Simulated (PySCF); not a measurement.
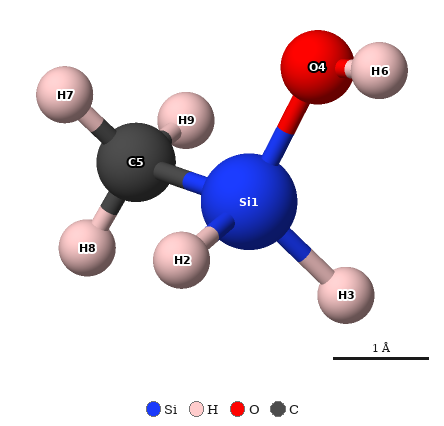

Fig. 1: The structure (ball-and-stick view, seen at a tilt; atoms are numbered from 1 in the order of the input). Bond lengths as drawn: C–H 1.09 Å, C–Si 1.85 Å, H–O 0.96 Å, H–Si 1.49 Å and O–Si 1.65 Å.

CH6OSi: frequency calculation

The run: frequency calculation of CH6OSi. Method and program: RKS PBE0-D4/def2-TZVP, density fitting (PySCF 2.14.0).

The geometry comes from this level: PBE0-D4/def2-TZVP.

### The input
```python
import json, numpy as np
from pyscf import gto, scf, dft, mp, cc
EV, BOHR = 27.211386245988, 0.529177210903
mol = gto.M(atom="""
Si -0.450154 0.852317 -0.258340
H -0.476846 2.173506 -0.951251
H -1.846882 0.551361 0.171575
O 0.560842 0.902231 1.046956
C 0.194193 -0.472512 -1.385325
H 0.372222 1.543482 1.732408
H 1.212452 -0.244128 -1.707635
H -0.435352 -0.558450 -2.274655
H 0.203870 -1.439849 -0.878276
""", basis="def2-tzvp", charge=0, spin=0, max_memory=8670, verbose=0)
def mean_field(mol, dm=None):
    mf = dft.RKS(mol, xc="pbe0").density_fit()
    mf.conv_tol = 1e-9; mf.grids.level = 4
    mf.kernel(dm0=dm)
    if not mf.converged: mf = mf.newton().run(mf.mo_coeff, mf.mo_occ)
    assert mf.converged
    return mf
def d4(mol):
    from pyscf.dispersion.dftd4 import DFTD4Dispersion
    real = gto.M(atom=[(mol.atom_pure_symbol(i), mol.atom_coord(i)) for i in range(9)], unit='B', charge=mol.charge, spin=None, basis='def2-svp', verbose=0)
    r = DFTD4Dispersion(real, xc="pbe0", atm=True).get_dispersion(grad=True); return r["energy"], r["gradient"]
def energy_and_gradient(mol, dm=None):
    mf = mean_field(mol, dm); e, g = d4(mol)
    return mf, (mf.e_tot + e) * EV, (mf.nuc_grad_method().kernel()[:9] + g) * EV / BOHR
out = {}
from pyscf.hessian import thermo
mf = mean_field(mol); n = mol.natm; h = mf.Hessian().kernel(); x0 = mol.atom_coords()
for i in range(n):
    for a in range(3):
        g = []
        for s in (1, -1):
            x = x0.copy(); x[i, a] += s * 0.005; g.append(d4(mol.set_geom_(x, unit='B', inplace=False))[1])
        h[i, :, a, :] += (g[0] - g[1]) / 0.01
for i in range(n): h[i, i] -= h[i].sum(0)  # translational sum rule: the analytic Hessian lacks the grid's response
w = thermo.harmonic_analysis(mol, h, imaginary_freq=False)['freq_wavenumber']; r = w[w > 0] * 1.239842e-4; T = [298.15, 498.15, 698.15, 898.15]
print("Vibrations: " + " ".join(f"{a:.2f}" for a in w) + f" cm⁻¹, zero-point energy {r.sum() / 2:.6f} eV")
A = [r.sum() / 2 + 8.617333e-5 * t * np.log(1 - np.exp(-r / 8.617333e-5 / t)).sum() for t in T]
out.update(energy=(mf.e_tot + d4(mol)[0]) * EV, converged=True, hessian=(h.transpose(0, 2, 1, 3).reshape(3 * n, -1) * EV / BOHR**2).round(5).tolist(), temperatures=T, free_energy=A)
out['s2'] = mf.spin_square()[0]; out['nelec'] = mol.nelec
print(f"Total energy {out['energy']:.6f} eV, <S^2> {out['s2']:.4f}")
json.dump(out, open("out.json", "w"), default=float)
```

Launched with:
```bash
OMP_NUM_THREADS=4 python run.py
```

### Log
```
Vibrations: 152.54 195.27 246.83 501.06 688.33 729.53 731.97 846.96 865.18 876.24 972.81 987.29 1278.50 1444.49 1449.75 2183.05 2191.42 3053.10 3138.08 3143.28 3931.94 cm⁻¹, zero-point energy 1.835438 eV
Total energy -11055.688709 eV, <S^2> 0.0000
```

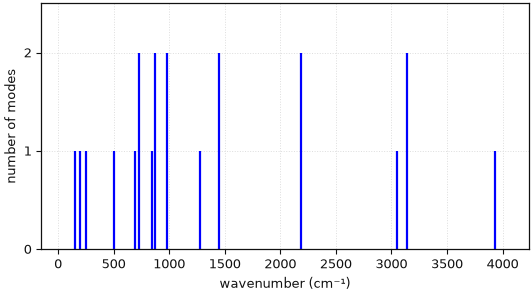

Fig. 2: Harmonic vibrational wavenumbers from the force constants; neighbouring modes closer than 17 cm⁻¹ are counted in one stick. 21 modes from 153 to 3932 cm⁻¹, none imaginary.

### Summary

- outcome: converged
- total energy: −11055.6887 eV
- hardware: 4 threads of AMD EPYC, 31 GiB of memory available, shared host
- wall time: 49 s (CPU time 3 min)
- peak memory: 1.8 GiB
